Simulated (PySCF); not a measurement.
```xyz
4
charge 0, multiplicity 1
O     0.3048   -0.3457    1.8527
B     0.4973   -0.2602    0.6606
O     0.6538   -0.1498   -0.6474
H     1.5186   -0.3684   -1.0023
```

Describe the molecule in this file.

Formula BHO₂. All atoms lie on one plane. Coordination: 1 B linear; 1 O bent.

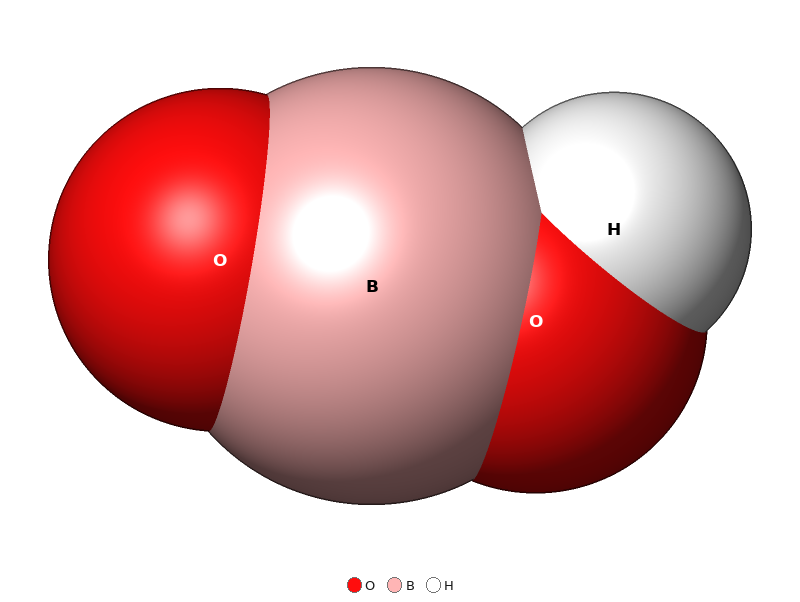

Source: calculation with PySCF.

The CCSD(T)/def2-TZVPP run behind this (4 atoms in its input) took 38 s (wall time) on 2 threads of Arm Neoverse V1. The host was shared, so the time is rough.
